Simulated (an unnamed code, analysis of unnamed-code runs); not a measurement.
**V_Rb under the (001) surface of Rb2HgF4: energy against depth**

Question: does neutral V_Rb prefer the (001) surface of Rb2HgF4 or the inside, and by how much? The same defect is put at one site in each of several layers from the top towards the middle of one slab. Model: a cell of 56 host atoms with 1 Rb taken out.

Program: the unnamed code. Level of theory: plane-wave PAW DFT, PBEsol; a slab with vacuum, neutral defects. Results are calculated unless marked as measured.

### Step 1. The structure

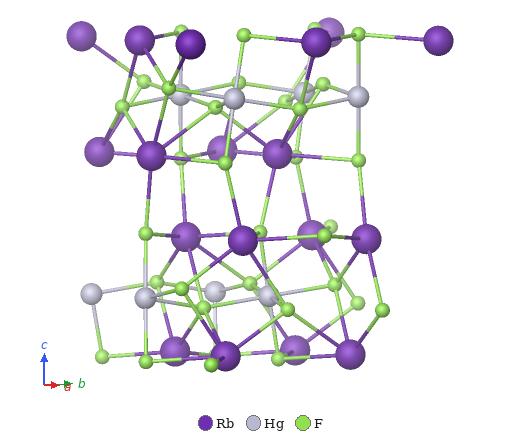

Start, viewed from the side, with the c axis up; rubidium purple, mercury light grey, fluorine green. Some periodic images of atoms are drawn too.

The cell holds 55 atoms: 15 Rb, 8 Hg and 32 F. Cell: a = 9.166 Å, b = 9.166 Å, c = 24.000 Å, α = 90.0°, β = 90.0°, γ = 90.0°. It derives from Rb2HgF4 (space group I4/mmm), repeated 2×2×1. Vacuum lies along c. Nearest the centre at fractional (0.736, 0.720, 0.722): F35 at 2.74 Å, F50 at 2.74 Å, F7 at 2.79 Å, F37 at 2.87 Å, F24 at 2.96 Å, Hg5 at 3.54 Å, F51 at 3.57 Å, Hg33 at 3.70 Å.

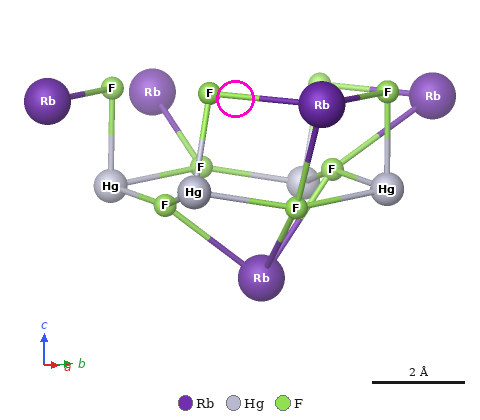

The atoms within 5 Å of the centre. A ring marks the centre wherever it is empty.

Structure file:

```xyz
55
Lattice="9.1664 0.0000 0.0000 0.0000 9.1664 0.0000 0.0000 0.0000 24.0000" Properties=species:S:1:pos:R:3
Rb    4.3051    4.5102    6.6932
Rb    2.1513    1.9972   17.3413
Rb    2.4349    2.5293   13.4248
Rb    4.8162    4.6865   10.5854
Hg    4.5630    4.5926   15.3966
Hg    2.3039    2.2937    8.6089
F     5.0104    4.4333   17.5422
F     2.1558    2.7610    6.4700
F     2.2854    4.2489   15.7806
F     4.8825    2.2981   15.0311
F     2.5115    1.8847   10.7777
F     4.1534    4.7905   13.2274
F     4.6011    1.9745    8.2494
F     2.5883    4.5912    8.9863
Rb    4.4300    8.8958    6.6772
Rb    2.0079    6.7097   17.3396
Rb    2.5221    7.0399   13.4204
Rb    4.7390    9.3920   10.5823
Hg    4.5803    9.1698   15.4062
Hg    2.2591    6.8851    8.6191
F     4.4131    9.6352   17.5448
F     2.6933    6.7193    6.4713
F     2.2849    9.4792   15.0309
F     4.2539    6.8879   15.7687
F     1.8450    7.0863   10.7834
F     4.7812    8.7713   13.2335
F     4.5573    7.1701    8.9688
F     1.9542    9.1816    8.2326
Rb    9.0580    4.2865    6.6763
Rb    6.5834    2.1984   17.3309
Rb    7.1077    2.4041   13.4333
Rb    9.2887    4.8264   10.5906
Hg    9.1573    4.5597   15.3961
Hg    6.8865    2.2759    8.6046
F     8.9698    5.0054   17.5395
F     7.3616    2.0878    6.4701
F     6.8602    4.8793   15.0366
F     8.8432    2.2779   15.7824
F     6.4888    2.4624   10.7803
F     9.3448    4.1454   13.2286
F     9.1756    2.6103    8.9875
F     6.5646    4.5698    8.2420
Rb    8.8747    8.9846    6.6638
Rb    7.0056    7.1046   13.4293
Rb    9.4021    9.3441   10.5890
Hg    9.1612    9.1497   15.4064
Hg    6.8552    6.8550    8.6158
F     9.6234    8.9559   17.5434
F     6.6494    7.2996    6.4729
F     6.8756    8.8522   15.7701
F     9.4719    6.8523   15.0343
F     7.0325    6.4480   10.7871
F     8.7592    9.3392   13.2348
F     9.1475    6.5419    8.2294
F     7.1901    9.1440    8.9763
```

The cell's shortest repeat is 9.2 Å.

### Step 2. The clean slab

The slab is cut stoichiometric, symmetric and without a dipole, at the in-plane lattice of the database's bulk structure, and all its atoms relax. Miller indices refer to pymatgen's conventional standard cell, whose axes can be ordered otherwise than in the space-group symbol.

File slab/input.yaml:

```yaml
crystal:
  lattice:
    - [4.583199, 0.0, 0.0]
    - [0.0, 4.583199, 0.0]
    - [0.0, 0.0, 24.0]
  atoms:
    - { symbol: Rb, position: [1.0, 1.0, 0.2758076] }
    - { symbol: Rb, position: [0.5, 0.5, 0.7241924] }
    - { symbol: Rb, position: [0.5, 0.5, 0.5626032] }
    - { symbol: Rb, position: [1.0, 1.0, 0.4373968] }
    - { symbol: Hg, position: [1.0, 1.0, 0.6433978] }
    - { symbol: Hg, position: [0.5, 0.5, 0.3566022] }
    - { symbol: F, position: [1.0, 1.0, 0.7373758] }
    - { symbol: F, position: [0.5, 0.5, 0.2626242] }
    - { symbol: F, position: [0.5, 1.0, 0.6433978] }
    - { symbol: F, position: [1.0, 0.5, 0.6433978] }
    - { symbol: F, position: [0.5, 0.5, 0.4505803] }
    - { symbol: F, position: [1.0, 1.0, 0.5494197] }
    - { symbol: F, position: [1.0, 0.5, 0.3566022] }
    - { symbol: F, position: [0.5, 1.0, 0.3566022] }
basis:
  ecutwfc: 420
  xc_grid: 2
hamiltonian:
  xc: pbesol
kpoints:
  mp_grid: { grid: [4, 4, 1] }
scf:
  occupations: { method: fermi_dirac, width: 0.01 }
  max_iter: 80
relax:
  f_tol: 0.01
  max_steps: 100
  random_displacement: { amplitude: 0.03, seed: 2049 }
output:
  forces: true
  eigenvalues: true
```

Launch:

```sh
> dft run input.yaml --threads 8 --pin off --max-ram 18841MiB --backend cpu --events-out ev --progress --plain --runs-dir out
```

Numbers of over 12 decimals in the logs are rounded to 6 here.

Output:

```text
[... repeated set-up lines and file paths are left out, and long positions are rounded to six places ...]
The last accepted step is kept in <dir> (removed where the run ends without a failure and the disk answers)
Engine: dft, x86_64-unknown-linux-gnu
Pseudopotentials: kind: paw
Pseudopotential: Rb, paw, valence charge 9, recommended cutoff 420 eV (normal), Rb.paw
Pseudopotential: Hg, paw, valence charge 20, recommended cutoff 420 eV (normal), Hg.paw
Pseudopotential: F, paw, valence charge 7, recommended cutoff 420 eV (normal), F.paw
Functional definition: PBEsol
  exchange = pbesol_x
  correlation = pbesol_c
Crystal: 14 atoms, lattice volume = 504.137 Å³
Basis set: ecut = 420 eV, 9897 PW (Γ), exchange–correlation on 64×64×324 points (8 copies of the dense FFT grid, shifted against one another)
Bands: 80, of which v1, the nominal top of the filled ones, is band 66 counted from 1 (65 counted from 0)
Symmetry: 1 space group operations
k-points: 10 of 16 (time reversal used)
Non-local potential: Rb, projectors of the file, l = 0: 3, l = 1: 2, l = 2: 2
Non-local potential: Hg, projectors of the file, l = 0: 3, l = 1: 2, l = 2: 2, l = 3: 1
Non-local potential: F, projectors of the file, l = 0: 2, l = 1: 2, l = 2: 1
PAW form: soft (Blöchl's): semilocal exchange-correlation on the pseudo side does not see the compensation charge
PAW frozen core: Rb, regenerated for the run's functional, and the local potential with it (the file was generated under x = pbe(κ = 0.804, μ = 0.219515), c = pbe(β = 0.066725))
PAW frozen core: Hg, regenerated for the run's functional, and the local potential with it (the file was generated under x = pbe(κ = 0.804, μ = 0.219515), c = pbe(β = 0.066725))
PAW frozen core: F, regenerated for the run's functional, and the local potential with it (the file was generated under x = pbe(κ = 0.804, μ = 0.219515), c = pbe(β = 0.066725))
PAW one-centre angular grid: Rb, 110 points (default); XC on 64 Gauss nodes
PAW one-centre angular grid: Hg, 590 points (default); XC on 64 Gauss nodes
PAW one-centre angular grid: F, 110 points (default); XC on 64 Gauss nodes
Initial density: superposition of atomic densities (neutral atoms: chi_scale 0, normalization atom), corrected by the library's trained network
Initial wavefunctions: pseudopotential atomic-orbital guess
Functional: x = pbesol(κ = 0.804, μ = 0.123457), c = pbesol(β = 0.046)
SCF iter   1: F=—  HF=-46615.069935 eV  |F-HF|=—  |Δ(HF+E_count)|=         —  Δρ=9.00e-3  dr2=2.79e-1  ethr=1.77e-3  ⟨swp⟩=7.1  Hψ=3235  notcnv=0  defer=16
[...]
SCF converged after 7 iterations
Free energy (F): -46615.077040 eV
Harris-Foulkes:  -46615.077040 eV  (|F-HF|=8.59e-9)
Internal energy: -46615.077040 eV  (E = F + TS)
E sigma→0 (E₀):  -46615.077040 eV
Fermi energy:    1.057827 eV
--- Per-component energies (eV) ---
  E_band       = -2113.364287
  E_kinetic    = 3621.947668
  E_local      = -81023.967419  (includes V_loc(G=0)·N_el)
  E_nonlocal   = 1449.769265
  E_hartree    = 38638.508040
  E_xc         = -1581.720192
  E_vxc        = -1876.582362  (∫ρ·V_xc dr)
  E_paw        = -31426.228424  (= ΣΔE_a)
  E_vpaw       = -1561.568099  (= ΣTr[D̂ρ^β])
  E_aug_tail   = 0.018039  (compensation charges beyond the density's cutoff)
  E_ewald      = 23705.104458
  E_core_change = 1.491527  (= ΣΔE_core)
  E_smearing   = -0.000000  (= −TS)
  E_closure    = -0.000000  (closes the sum)
  Σ components = -46615.077040   (vs F -46615.077040, Δ=0.00e0)
--- Forces (eV/Å), atoms counted from 1 ---
  atom   1  Rb     0.00078482    -0.00042009     0.00080961
  atom   2  Rb     0.00064081    -0.00041828    -0.00095449
  atom   3  Rb     0.00053205     0.00018716     0.00091413
  atom   4  Rb     0.00133929     0.00025831    -0.00088358
  atom   5  Hg    -0.00013695     0.00026249    -0.00127318
  atom   6  Hg    -0.00022312    -0.00012882     0.00102666
  atom   7  F     -0.00083021     0.00109012     0.00071214
  atom   8  F     -0.00076626     0.00041803    -0.00063211
  atom   9  F     -0.00010027     0.00035481     0.00073565
  atom  10  F      0.00106666    -0.00002152     0.00013438
  atom  11  F     -0.00196523    -0.00083533    -0.00049473
  atom  12  F     -0.00154102    -0.00063772     0.00045906
  atom  13  F     -0.00010793     0.00008520    -0.00029450
  atom  14  F      0.00130829    -0.00019649    -0.00026283
  max |Σ_I F_I| component: 3.79e-6 eV/Å
--- Band table (eV; the first three rows and the last of 10) ---
  k-point 0: bands = ["-112.0708", "-112.0707", "-60.5613", "-60.5613", [... 72 left out ...] "7.7249", "7.7908", "7.9525", "8.2529"]
  k-point 1: bands = ["-112.0708", "-112.0707", "-60.5614", "-60.5613", [... 72 left out ...] "7.5990", "7.8325", "8.0477", "8.3148"]
  [... further k-points left out ...]
--- Relaxed structure (9 steps of the walk, 8 accepted, 0 SCFs on fresh bases) ---
  F+E_penalty+E_count = -46615.07703953 eV   max|allowed force component| = 1.965e-3 eV/Å
  atoms:
    - { symbol: Rb, position: [0.952209, 1.000083, 0.280193] }
    - { symbol: Rb, position: [0.452603, 0.499103, 0.720373] }
    - { symbol: Rb, position: [0.472948, 0.497101, 0.561925] }
    - { symbol: Rb, position: [0.972074, 0.997972, 0.438633] }
    - { symbol: Hg, position: [1.000170, 0.998968, 0.642434] }
    - { symbol: Hg, position: [0.499833, 0.499886, 0.358131] }
    - { symbol: F, position: [1.079475, 0.998732, 0.733356] }
    - { symbol: F, position: [0.578793, 0.499896, 0.267198] }
    - { symbol: F, position: [0.503234, 0.996929, 0.638760] }
    - { symbol: F, position: [0.954351, 0.498989, 0.644931] }
    - { symbol: F, position: [0.532152, 0.503158, 0.450992] }
    - { symbol: F, position: [1.031612, 1.003007, 0.549568] }
    - { symbol: F, position: [1.002919, 0.498098, 0.361713] }
    - { symbol: F, position: [0.453886, 0.999907, 0.355705] }
```

Run time: 25 s. Hardware: 8 threads of Intel Xeon 6975P-C (Granite Rapids), shared host; peak memory 1.7 GiB; 3.1 min of CPU time.

The steps of the relaxation:

| step | energy less that of the first step (eV) | largest force component (eV/Å) |
| --- | --- | --- |
| 1 | 0.0000 | 0.4441 |
| 2 | -0.0421 | 0.1468 |
| 3 | -0.0533 | 0.0722 |
| 4 | -0.0567 | 0.0663 |
| 5 | -0.0734 | 0.0361 |
| 6 | -0.0473 | 0.1239 |
| 7 | -0.0787 | 0.0294 |
| 8 | -0.0793 | 0.0130 |
| 9 | -0.0799 | 0.0020 |

Relaxation step 6 was tried and not accepted.

The atoms that moved most (Å, from the sites as typed, ahead of the random displacement, the mean shift of all atoms taken out):

| atom | dx | dy | dz | length |
| --- | --- | --- | --- | --- |
| F7 | 0.369 | -0.003 | -0.103 | 0.383 |
| F8 | 0.366 | 0.002 | 0.103 | 0.380 |
| Rb1 | -0.215 | 0.003 | 0.099 | 0.236 |
| Rb2 | -0.213 | -0.001 | -0.098 | 0.234 |
| F14 | -0.207 | 0.002 | -0.028 | 0.209 |
| F10 | -0.205 | -0.002 | 0.030 | 0.207 |
| F11 | 0.152 | 0.017 | 0.003 | 0.153 |
| F12 | 0.149 | 0.016 | -0.003 | 0.150 |

Final coordinates:

```xyz
14
Lattice="4.5832 0.0000 0.0000 0.0000 4.5832 0.0000 0.0000 0.0000 24.0000" Properties=species:S:1:pos:R:3
Rb    4.3642    4.5836    6.7246
Rb    2.0744    2.2875   17.2889
Rb    2.1676    2.2783   13.4862
Rb    4.4552    4.5739   10.5272
Hg    4.5840    4.5785   15.4184
Hg    2.2908    2.2911    8.5952
F     4.9474    4.5774   17.6005
F     2.6527    2.2911    6.4128
F     2.3064    4.5691   15.3302
F     4.3740    2.2870   15.4783
F     2.4390    2.3061   10.8238
F     4.7281    4.5970   13.1896
F     4.5966    2.2829    8.6811
F     2.0802    4.5828    8.5369
```

With the common shift taken out, atoms move by up to 0.38 Å from the bulk-cut sites, and by up to 0.12 Å along the normal.

On a dense mesh the slab's energy differs by under 1 meV an atom, so the sampling is kept; the layers are compared at one sampling, where most of this error should cancel, which was not tested.

### Step 3. Does the supercell reconstruct?

The clean supercell is relaxed from displaced atoms, since a reconstruction that only the larger cell allows would otherwise be counted to the defect.

File pristine.relax/input.yaml:

```yaml
crystal:
  lattice:
    - [9.166398, 0.0, 0.0]
    - [0.0, 9.166398, 0.0]
    - [0.0, 0.0, 24.0]
  atoms:
    - { symbol: Rb, position: [0.47610449, 0.50004152, 0.28019265] }
    - { symbol: Rb, position: [0.22630131, 0.24955156, 0.72037255] }
    - { symbol: Rb, position: [0.23647407, 0.24855029, 0.56192536] }
    - { symbol: Rb, position: [0.4860368, 0.49898586, 0.43863334] }
[... 46 atom lines left out ...]
    - { symbol: F, position: [0.75161715, 0.99846464, 0.63875993] }
    - { symbol: F, position: [0.97717571, 0.7494943, 0.64493121] }
    - { symbol: F, position: [0.76607596, 0.75157892, 0.45099208] }
    - { symbol: F, position: [1.01580592, 1.00150339, 0.54956753] }
    - { symbol: F, position: [1.00145952, 0.74904917, 0.36171281] }
    - { symbol: F, position: [0.72694275, 0.9999533, 0.35570485] }
basis:
  ecutwfc: 420
  xc_grid: 2
hamiltonian:
  xc: pbesol
kpoints:
  mp_grid: { grid: [2, 2, 1] }
scf:
  occupations: { method: fermi_dirac, width: 0.01 }
  max_iter: 80
output:
  forces: true
relax:
  f_tol: 0.015
  max_steps: 80
  random_displacement: { amplitude: 0.05, seed: 2058 }
```

Output:

```text
[...]
Crystal: 56 atoms, lattice volume = 2016.548 Å³
Basis set: ecut = 420 eV, 39525 PW (Γ), exchange–correlation on 128×128×324 points (8 copies of the dense FFT grid, shifted against one another)
Bands: 320, of which v1, the nominal top of the filled ones, is band 264 counted from 1 (263 counted from 0)
Symmetry: 1 space group operations
k-points: 4
[...]
SCF iter   1: F=—  HF=-186460.344878 eV  |F-HF|=—  |Δ(HF+E_count)|=         —  Δρ=9.10e-3  dr2=1.14e0  ethr=1.77e-3  ⟨swp⟩=6.0  Hψ=4847  notcnv=0  defer=126
[...]
SCF iter   7: F=-186460.050213 eV  HF=-186460.050215 eV  |F-HF|=2.32e-6  |Δ(HF+E_count)|=   1.32e-5  Δρ=1.66e-5  dr2=3.99e-6  ethr=1.07e-9  ⟨swp⟩=4.0  Hψ=3644  notcnv=0
SCF 1 converged in 7 iterations: F = -186460.050213 eV  dr2 = 3.99e-6
[...]
- { symbol: Rb, position: [0.483313, 0.971042, 0.278469] }
    - { symbol: Rb, position: [0.219083, 0.732550, 0.722733] }
    - { symbol: Rb, position: [0.275174, 0.768574, 0.559434] }
    - { symbol: Rb, position: [0.517029, 1.025178, 0.441180] }
    - { symbol: Hg, position: [0.499715, 1.000934, 0.642178] }
    - { symbol: Hg, position: [0.246483, 0.751686, 0.359379] }
[...]
- { symbol: Hg, position: [0.999032, 0.497997, 0.641754] }
    - { symbol: Hg, position: [0.751303, 0.248850, 0.358775] }
[...]
- { symbol: Rb, position: [0.968206, 0.980727, 0.277910] }
    - { symbol: Rb, position: [0.736353, 0.720445, 0.722345] }
    - { symbol: Rb, position: [0.764303, 0.775633, 0.559806] }
    - { symbol: Rb, position: [1.025746, 1.019952, 0.441459] }
    - { symbol: Hg, position: [0.999462, 0.998743, 0.642186] }
    - { symbol: Hg, position: [0.747896, 0.748400, 0.359242] }
[...]
- { symbol: F, position: [0.767230, 0.704001, 0.449715] }
    - { symbol: F, position: [0.955603, 1.019414, 0.551703] }
    - { symbol: F, position: [0.997973, 0.714243, 0.343142] }
    - { symbol: F, position: [0.784425, 0.998117, 0.374264] }
[key lines of the parts left out:]
SCF converged after 3 iterations
Free energy (F): -186460.933183 eV
Fermi energy:    1.011353 eV
```

The job ended after 3.3 min (8 threads; peak memory 9.7 GiB; 26 min of CPU time).

Atoms end at most 0.73 Å from the small cell's positions: the larger cell lets the slab distort, and the defects are built on the new structure.

(Continued in part 2 of 3.)

[Logs are printed without paths, hosts, clocks, repeated set-up lines and the standing remarks that a program may print on its own settings, such as how far it seeks lower states.]

[Hosts, paths, dates, database ids (printed as entryN), source tags and the programs' standing remarks are cut or masked in the printed files.]

[Maps of the electrostatic potential energy from the unnamed code leave out the sawtooth potential of an applied field or a dipole correction, so their vacuum need not be flat.]
